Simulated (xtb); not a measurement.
## Run report: C$_{4}$H$_{11}$N, frequency calculation (part 1 of 2)

The run: frequency calculation of C$_{4}$H$_{11}$N. Method and program: GFN2-xTB (xtb 6.7.1 later snapshot).

The geometry was optimised with GFN2-xTB.

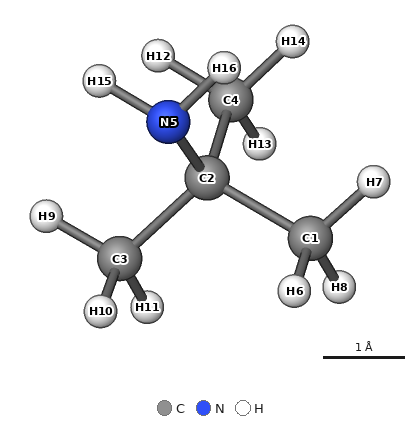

The structure (ball-and-stick view, seen at a tilt; atoms are numbered from 1 in the order of the input).

**Input (mol.xyz)**
```
16

C     -0.239332     0.654599    -1.346860
C     -0.061977     0.096488     0.066892
C      1.362694     0.363526     0.557442
C     -0.335186    -1.417196     0.065369
N     -0.972893     0.824961     0.944561
H     -0.087528     1.730236    -1.336299
H     -1.243897     0.452617    -1.712795
H      0.475410     0.201859    -2.028757
H      1.505187    -0.046853     1.555010
H      1.539916     1.434545     0.598189
H      2.088521    -0.091246    -0.111267
H     -0.219888    -1.826098     1.068308
H      0.357907    -1.930860    -0.596132
H     -1.349673    -1.620831    -0.274824
H     -0.885482     0.491950     1.898777
H     -1.933879     0.682405     0.652586
```

Run on 1 thread of Arm Neoverse V2, 24 GiB of memory available, shared host.

Command:
```bash
xtb --ptb --hess --raman -P 1 -- mol.xyz > run.log 2> xtb.err
```

**The program's output**
```
* xtb version 6.7.1
   ID    Z sym.   atoms
    1    6 C      1-4
    2    7 N      5
    3    1 H      6-16

           -------------------------------------------------
          |                Calculation Setup                |
           -------------------------------------------------

          program call               : xtb --ptb --hess --raman -P 1 -- mol.xyz
          coordinate file            : mol.xyz
          omp threads                :                     1

           -------------------------------------------------
          |                 G F N 2 - x T B                 |
           -------------------------------------------------

      * Hamiltonian:
        H0-scaling (s, p, d)           1.850000    2.230000    2.230000
        zeta-weighting                 0.500000
      * Dispersion:
        s8                             2.700000
        a1                             0.520000
        a2                             5.000000
        s9                             5.000000
      * Repulsion:
        kExp                           1.500000    1.000000
        rExp                           1.000000
      * Coulomb:
        alpha                          2.000000
        third order                    shell-resolved
        anisotropic                    true
        a3                             3.000000
        a5                             4.000000
        cn-shift                       1.200000
        cn-exp                         4.000000
        max-rad                        5.000000

          ...................................................
          :                      SETUP                      :
          :.................................................:
          :  # basis functions                  31          :
          :  # atomic orbitals                  31          :
          :  # shells                           21          :
          :  # electrons                        32          :
          :  max. iterations                   250          :
          :  Hamiltonian                  GFN2-xTB          :
          :  restarted?                      false          :
          :  GBSA solvation                  false          :
          :  PC potential                    false          :
          :  electronic temp.          300.0000000     K    :
          :  accuracy                    1.0000000          :
          :  -> integral cutoff          0.2500000E+02      :
          :  -> integral neglect         0.1000000E-07      :
          :  -> SCF convergence          0.1000000E-05 Eh   :
          :  -> wf. convergence          0.1000000E-03 e    :
          :  Broyden damping             0.4000000          :
          :  net charge                          0          :
          :  unpaired electrons                  0          :
          ...................................................

 iter      E             dE          RMSdq      gap      omega  full diag
   1    -17.3047536 -0.173048E+02  0.253E+00   10.83       0.0  T
   2    -17.3315878 -0.268342E-01  0.139E+00   11.09       1.0  T
   3    -17.3326047 -0.101685E-02  0.605E-01   11.18       1.0  T
   4    -17.3326895 -0.848485E-04  0.190E-01   11.09       1.0  T
   5    -17.3328642 -0.174681E-03  0.573E-02   11.09       1.0  T
   6    -17.3328653 -0.108316E-05  0.193E-02   11.08       1.3  T
   7    -17.3328654 -0.149804E-06  0.185E-03   11.08      13.5  T
   8    -17.3328654 -0.508391E-08  0.376E-04   11.08      66.4  T
   9    -17.3328654 -0.166214E-09  0.148E-04   11.08     168.5  T

   *** convergence criteria satisfied after 9 iterations ***

         #    Occupation            Energy/Eh            Energy/eV
      -------------------------------------------------------------
         1        2.0000           -0.6332631             -17.2320
       ...           ...                  ...                  ...
        10        2.0000           -0.4654030             -12.6643
        11        2.0000           -0.4524345             -12.3114
        12        2.0000           -0.4482154             -12.1966
        13        2.0000           -0.4449624             -12.1080
        14        2.0000           -0.4336723             -11.8008
        15        2.0000           -0.4271786             -11.6241
        16        2.0000           -0.3597099              -9.7882 (HOMO)
        17                          0.0476001               1.2953 (LUMO)
        18                          0.0917661               2.4971
        19                          0.0950052               2.5852
        20                          0.1025940               2.7917
        21                          0.1506617               4.0997
       ...                                ...                  ...
        31                          0.2858330               7.7779
      -------------------------------------------------------------
                  HL-Gap            0.4073100 Eh           11.0835 eV
             Fermi-level           -0.1560549 Eh           -4.2465 eV

 SCC (total)                   0 d,  0 h,  0 min,  0.004 sec
 SCC setup                      ...        0 min,  0.000 sec (  1.561%)
 Dispersion                     ...        0 min,  0.000 sec (  1.190%)
 classical contributions        ...        0 min,  0.000 sec (  0.217%)
 integral evaluation            ...        0 min,  0.001 sec ( 12.557%)
 iterations                     ...        0 min,  0.002 sec ( 50.190%)
 molecular gradient             ...        0 min,  0.001 sec ( 31.942%)
 printout                       ...        0 min,  0.000 sec (  2.108%)

         :::::::::::::::::::::::::::::::::::::::::::::::::::::
         ::                     SUMMARY                     ::
         :::::::::::::::::::::::::::::::::::::::::::::::::::::
         :: total energy             -17.091070964491 Eh    ::
         :: gradient norm              0.000030062822 Eh/a0 ::
         :: HOMO-LUMO gap             11.083468015675 eV    ::
         ::.................................................::
         :: SCC energy               -17.332846783681 Eh    ::
         :: -> isotropic ES            0.014922065019 Eh    ::
         :: -> anisotropic ES          0.006366127113 Eh    ::
         :: -> anisotropic XC          0.013183968999 Eh    ::
         :: -> dispersion             -0.008735103370 Eh    ::
         :: repulsion energy           0.241775819190 Eh    ::
         :: add. restraining           0.000000000000 Eh    ::
         :: total charge              -0.000000000000 e     ::
         :::::::::::::::::::::::::::::::::::::::::::::::::::::

           -------------------------------------------------
          |                Numerical Hessian                |
           -------------------------------------------------
step length          :   0.00500
SCC accuracy         :   0.30000
Hessian scale factor :   1.00000
frozen atoms in %    :   0.00000    0
RMS gradient         :   0.00003
estimated CPU  time      0.00 min
Hessian matrix computed using GFN2-xTB.

           -------------------------------------------------
          |                      P T B                      |
           -------------------------------------------------

                              @@@ @

Calculating vibrational intensities using PTB ...
estimated CPU  time      0.08 min
... done.

writing file <hessian>, containing the non-mass-weighted Hessian matrix in atomic units (Eₕ/Bohr²).

 projected vibrational frequencies (cm⁻¹)
eigval :       -0.00    -0.00    -0.00     0.00     0.00     0.00
eigval :      161.31   226.42   230.33   268.36   326.49   326.68
eigval :      413.83   437.58   441.45   790.72   921.68   948.05
eigval :      956.70   960.23   972.12   995.88  1041.69  1093.58
eigval :     1229.29  1262.71  1311.63  1398.97  1399.45  1419.40
eigval :     1481.89  1492.68  1493.29  1495.36  1504.19  1511.74
eigval :     1567.14  3011.98  3018.38  3026.21  3027.86  3034.72
eigval :     3039.84  3046.08  3050.08  3054.14  3389.49  3417.74
           -------------------------------------------------
          |                Property Printout                |
           -------------------------------------------------

    * Orbital Energies and Occupations

         #    Occupation            Energy/Eh            Energy/eV
      -------------------------------------------------------------
         1        2.0000           -0.6332629             -17.2320
       ...           ...                  ...                  ...
         4        2.0000           -0.5868118             -15.9680
         5        2.0000           -0.5425895             -14.7646
         6        2.0000           -0.5128031             -13.9541
         7        2.0000           -0.5097316             -13.8705
         8        2.0000           -0.4953404             -13.4789
         9        2.0000           -0.4772475             -12.9866
        10        2.0000           -0.4654029             -12.6643
        11        2.0000           -0.4524342             -12.3114
        12        2.0000           -0.4482148             -12.1965
        13        2.0000           -0.4449624             -12.1080
        14        2.0000           -0.4336720             -11.8008
        15        2.0000           -0.4271780             -11.6241
        16        2.0000           -0.3597103              -9.7882 (HOMO)
        17                          0.0476001               1.2953 (LUMO)
        18                          0.0917665               2.4971
        19                          0.0950056               2.5852
        20                          0.1025942               2.7917
        21                          0.1506618               4.0997
        22                          0.1790810               4.8730
        23                          0.2027409               5.5169
        24                          0.2055371               5.5929
        25                          0.2216402               6.0311
        26                          0.2295939               6.2476
        27                          0.2517535               6.8506
       ...                                ...                  ...
        31                          0.2858331               7.7779
      -------------------------------------------------------------
                  HL-Gap            0.4073104 Eh           11.0835 eV
             Fermi-level           -0.1560551 Eh           -4.2465 eV
```
